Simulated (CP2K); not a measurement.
# Formic acid: bond lengths and angles

Formic acid (CH₂O₂), its geometry optimised with PBE in CP2K. Hydrogen atoms carry no label.

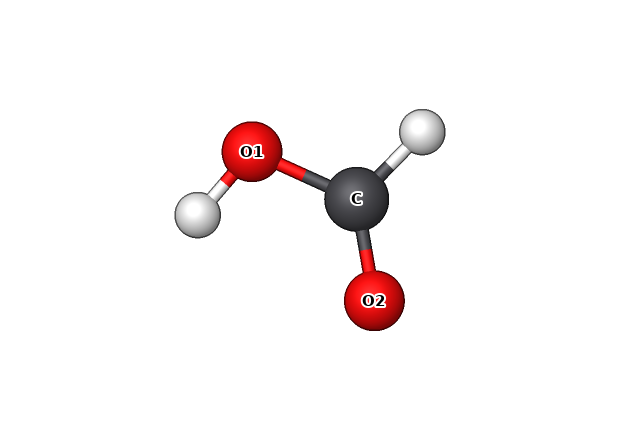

Among the bonds without hydrogen the shortest is a C–O bond with 1.212 Å, the longest an O–C bond with 1.356 Å.

| bond | length (Å) |
| --- | --- |
| O1–C | 1.356 |
| C–O2 | 1.212 |

```
  angle  degrees
O1–C–O2    124.4
```

Cost of the run (CP2K, relaxation, PBE, CH2O2, 5 atoms, basis TZV2P-MOLOPT): 79 s of wall time on 2 threads of Arm Neoverse V2, shared host.
